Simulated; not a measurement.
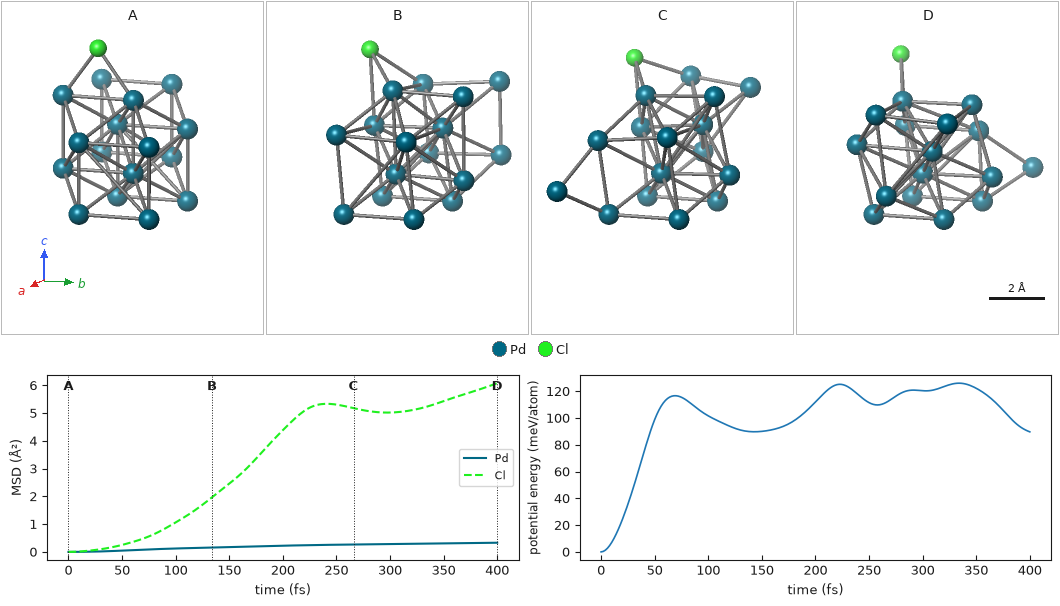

First-principles dynamics of Cl on Pd(110) (17 atoms in the cell), 400 fs long. Frames (A at 0 fs, B at 134 fs, C at 266 fs, D at 400 fs) and the history of the run. The picture is a ball-and-stick view of the simulation cell, with the vacuum cut short, seen slightly off an axis. Atoms that leave the cell re-enter on the other side. Bonds to atoms that aren't drawn are left out.

Computed with DFT PBEsol, scalar-relativistic, plane waves, PAW. Run with plane-wave cutoff 420 eV; k-point mesh 2 × 3 × 1; Fermi-Dirac smearing 0.05 eV; low-accuracy preset; 4 atoms held fixed; Nosé-Hoover thermostat (NVT); set temperature 900 K; time step 2 fs; thermostat time 10.0 fs.

Question: What do the frames and curves show?

Answer: Root-mean-square distances from the starting positions over the second half, with the common drift of all atoms taken out: Cl 2.30 Å, Pd 0.53 Å. Against the typical shortest distance between atoms in the first frame, about 2.7 Å these are large excursions, but over 400 fs one can't yet tell strong vibration from the start of diffusion. 1 of the 13 free atoms end more than three quarters of that spacing from the start. The mean temperature in the second half is 907 K (standard deviation 66 K). The potential energy in the second half lies on average 116 meV per atom above the first frame. The thermostat's time constant is so short that it disturbs the motion.

Limits of the set-up: the cell has an odd number of electrons but was run without spin polarisation; the k-point mesh may be coarse for a cell with partly filled bands; the program's low-accuracy preset was used; the periodic images lie only 5.5 Å apart, so the values are limited by the cell's size.

Cost: 8.9 min on 4 threads of AMD EPYC 9R45 96-Core Processor (Zen 5), on a shared host, peak memory 2.2 GiB.
